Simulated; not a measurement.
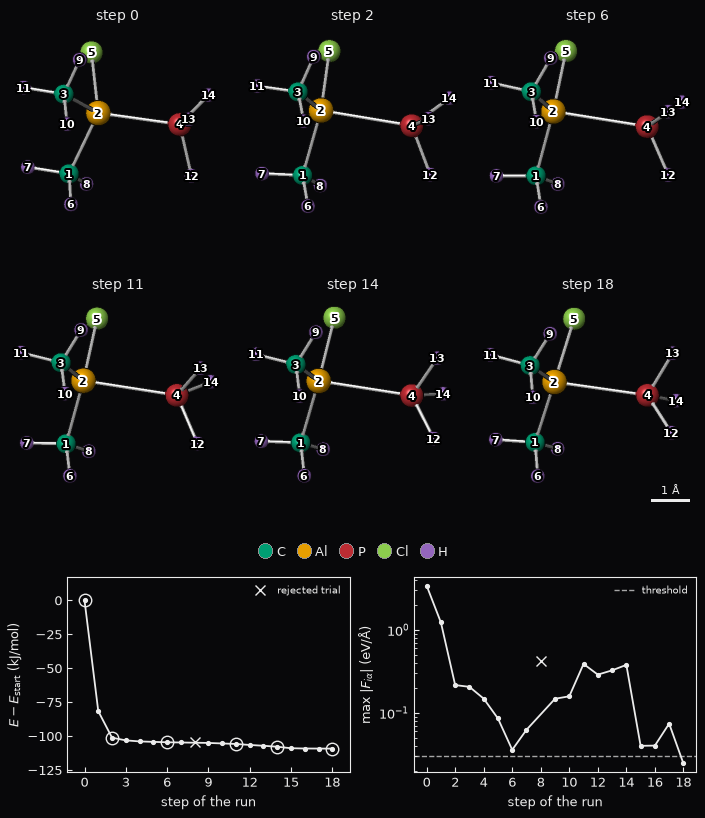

Frames of a relaxation of C2H9AlClP (coarse preliminary run), marked on the history of the run. A ball-and-stick model, seen from a free direction.

The start comes from a force field.

Theory: RKS PBE-D4/def2-SVP. Set-up: force threshold 0.03 eV/Å; at most 200 steps.

Q: What happens along the run?

A: After 17 accepted moves (18 points after the start) the energy has fallen by 109.1 kJ/mol. The largest force component goes from 3.4 to 0.025 eV/Å. The line search rejected the trial step at point 8 of the run, counted from 0. The largest move after the best rigid fit is that of H13, 1.28 Å. Largest moves by element: H 1.28 Å, Cl 0.46 Å, Al 0.38 Å, C 0.28 Å, P 0.08 Å. Among the contacts that change: Al2–P4 2.272 → 2.570 Å, P4–H13 1.306 → 1.430 Å, P4–H14 1.377 → 1.429 Å, Al2–Cl5 2.223 → 2.179 Å. Among the angles between lasting bonds that change: Al2–P4–H12 106.7° → 128.6°, P4–Al2–Cl5 108.9° → 87.7°, H13–P4–H14 114.7° → 98.0°. Among other motions, groups turn about Al2–P4 by about 60°. The run took 29 s on 4 threads of Arm Neoverse V2, on a shared host. From step 0 to 2: Al2 moves most (0.34 Å), energy −101.1 kJ/mol. From step 2 to 6: H13 moves most (0.24 Å), energy −3.37 kJ/mol. From step 6 to 11: H13 moves most (0.39 Å), energy −1.25 kJ/mol. From step 11 to 14: H atoms move most (0.38 Å), energy −2.04 kJ/mol. From step 14 to 18: H13 moves most (0.27 Å), energy −1.38 kJ/mol.
